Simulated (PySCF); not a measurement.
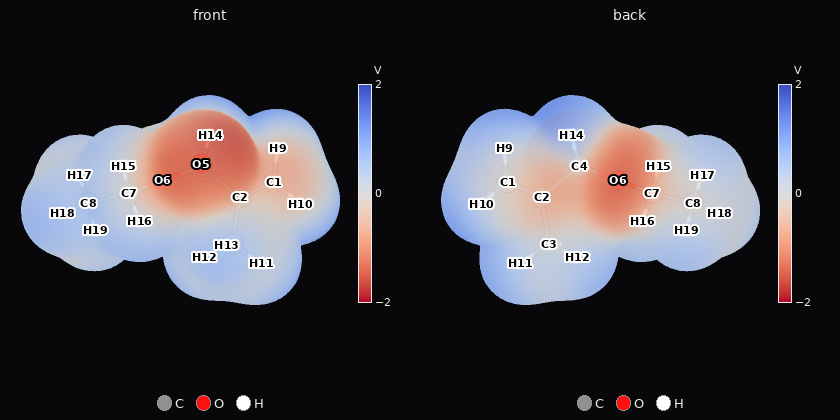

Figure. C$_{6}$H$_{11}$O$_{2}$ (SMILES C=C(C)[C@H]([O])OCC) (doublet). The electrostatic potential painted on the density surface at 0.002 e/bohr³, seen from the front and from behind; the colour scale runs from red (negative) to blue (positive).

Geometry: GFN2-xTB.

Method: PySCF 2.14.0, density-fitted response routines, UKS B3LYP, pcH-1 on C H O, non-relativistic, mean-field spin-orbit, GIAO.

```xyz
19

C    -2.7200    1.0324   -0.0467
C    -1.6420    0.3189   -0.2939
C    -1.5792   -1.1620   -0.4256
C    -0.2408    1.0032   -0.5574
O     0.1267    0.8523   -1.7693
O     0.6307    0.5399    0.4615
C     1.7846   -0.1236   -0.0023
C     2.6742   -0.4568    1.1808
H    -2.7163    2.1045    0.0357
H    -3.6756    0.5483    0.0816
H    -2.5793   -1.5862   -0.3758
H    -0.9732   -1.5840    0.3755
H    -1.1212   -1.4255   -1.3779
H    -0.4413    2.0666   -0.2700
H     2.3001    0.5239   -0.7262
H     1.4897   -1.0324   -0.5469
H     2.9511    0.4543    1.7039
H     3.5736   -0.9580    0.8349
H     2.1483   -1.1065    1.8754
```

**Where is the surface potential most negative and most positive?**

The most negative region (about −1.5 V, or −35 kcal/mol for a unit charge) lies over O5, the most positive (about +1.2 V, or +28 kcal/mol for a unit charge) over H9 and H14. O5 is a likely acceptor of a hydrogen bond.

Timing: the PySCF run behind this (19 atoms in its input) took 2.9 min of wall time on one thread of Arm Neoverse N1, with a peak memory of 0.98 GiB. The host was shared with other jobs, which can slow a run.
